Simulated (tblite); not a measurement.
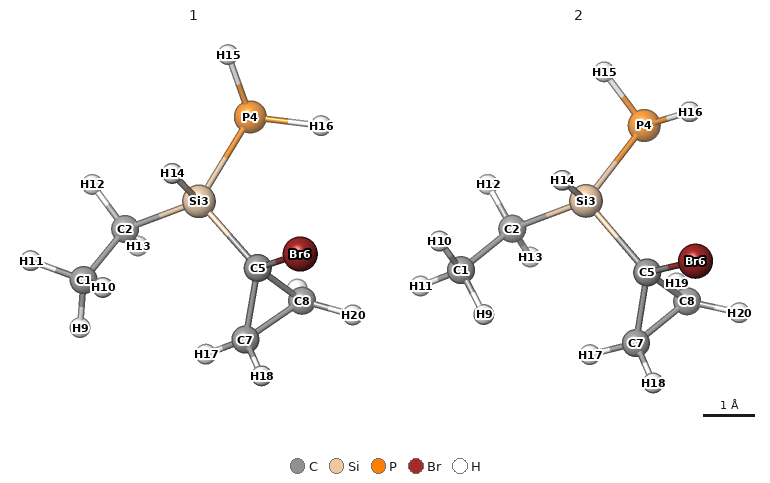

Two geometries of C5H12BrPSi, drawn at one scale. One is the start of a relaxation, the other its converged end. A ball-and-stick model, seen face on.

Computed with GFN2-xTB geometry optimisation, gas phase (tblite 0.8.0). 

> Which one is relaxed?

Structure 2 is the relaxed one. Over 156 geometry steps the energy falls by 0.929 eV. H10 moves most after the best rigid fit: 1.35 Å. By element the largest moves are H 1.35 Å, Br 0.26 Å, C 0.26 Å, P 0.25 Å, Si 0.13 Å. Near-neighbour distances that change, for instance: P4–H15 1.469 → 1.382 Å, P4–H16 1.458 → 1.383 Å, Si3–C5 1.833 → 1.904 Å, C1–H11 1.130 → 1.089 Å. Bond angles that change, for instance: H15–P4–H16 107.8° → 92.8°, Si3–P4–H15 107.6° → 95.1°, P4–Si3–H14 105.8° → 117.3°. Among other motions, torsion angles change about C1–C2 by about 55°.

The GFN2-xTB geometry optimisation behind this (20 atoms in its input) took 3.3 s of wall time on one thread of Arm Neoverse N1, with a peak memory of 0.18 GiB. The host was shared with other jobs.
